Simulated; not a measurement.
```xyz
7

B     0.7027   -0.3233   -0.3126
C    -0.6921    0.1850   -0.6014
O     0.5817    0.9701   -0.5972
Zn    0.4024   -0.4254    2.9654
H     1.5811   -1.0859   -0.0952
H    -1.1387    0.1200   -1.5897
H    -1.3758    0.4917    0.1849
```

Geometry: PBE0-D4/def2-TZVP; at this geometry the atoms fall into two loosely joined parts.

All numbers below come from RKS PBE0-D4/def2-TZVPP.

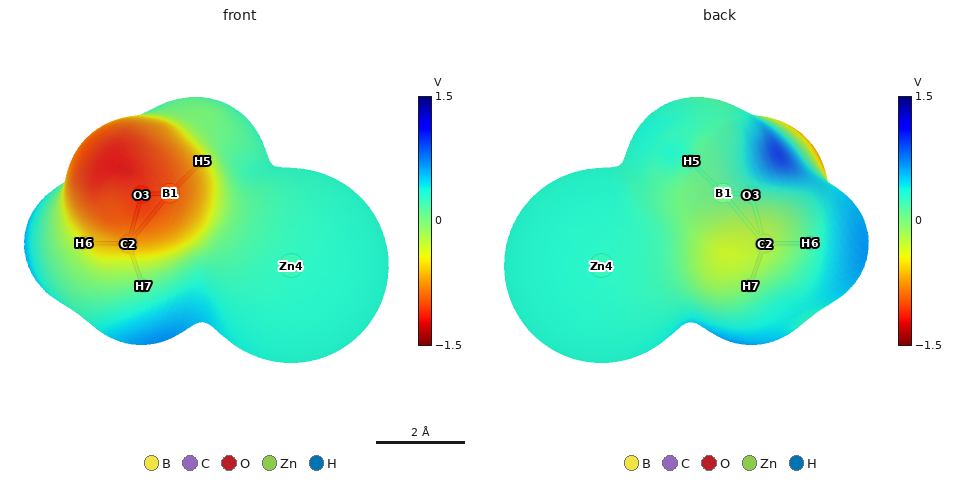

CH3BOZn. The molecular electrostatic potential painted on the density surface at 0.001 e/bohr³, seen from the front and from behind; red is negative and blue positive.

Describe the electrostatic potential map.

Answer. The most negative region (about −1.2 V, or −28 kcal/mol for a unit charge) lies over O3, the most positive (about +0.8 V, or +18 kcal/mol for a unit charge) over B1. O3 is a likely acceptor of a hydrogen bond.

Run time: the PBE0-D4/def2-TZVPP single point behind this (7 atoms in its input) took 3.4 s of wall time on 2 threads of Arm Neoverse V2. The host was shared, so the time is rough. The program was a development build.
